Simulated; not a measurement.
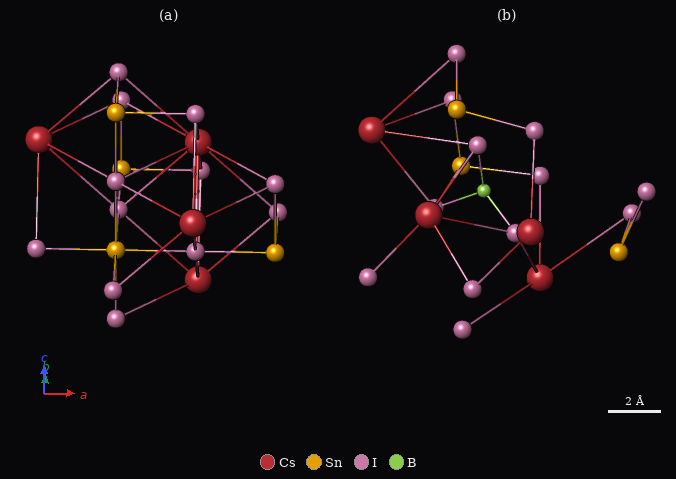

Left: perfect CsSnI3. Right: the same region with a pair of point defects, after relaxing the atoms in a supercell of 40 sites. The picture is a ball-and-stick view of the atoms within 6.5 Å of one point, seen from a free direction.

These are results of an electronic-structure code, DFT, PBEsol, PAW, plane waves, not measurements. Settings: plane-wave cutoff 420 eV; k-point mesh 1 × 1 × 1; mesh shifted by (0.25, 0.25, 0.25); collinear spin. Fermi-Dirac smearing of 0.01 eV. The axes drawn are those of the host's conventional cell.

What kind of defect was made?

Answer. A caesium atom is replaced by boron and a tin atom is replaced by caesium, the two sites 5.3 Å apart.

The charge state of the cell is 0.

How does the lattice respond?

Answer. The B atom ends with 3 I at 2.19 to 2.23 Å. In the host the Sn atom has 6 I at 3.08 Å; the Cs atom ends with 5 I at 3.64 to 4.00 Å, 1 B at 3.71 Å. Of the host's atoms, an iodine atom moves furthest from its site, by 2.57 Å. The B atom itself moves about 2.84 Å from where it was put, the exact value depending on how a shift of the host is counted. The Cs atom itself moves about 2.05 Å from where it was put, the exact value depending on how a shift of the host is counted. The cell's net moment is 1.00 μB.

Time and hardware: the PBEsol relaxation behind this (40 atoms in its input) took 1.8 min on one NVIDIA H100 GPU, with 4 threads of AMD EPYC 7R13. Command: `dft run in.yaml --threads 4 --pin off --max-ram 61750MiB --runs-dir r --events-out ev --progress --plain --backend cuda --devices 0, --max-vram 37GiB`. The machine was shared, so the time is rough. The program was a development build.
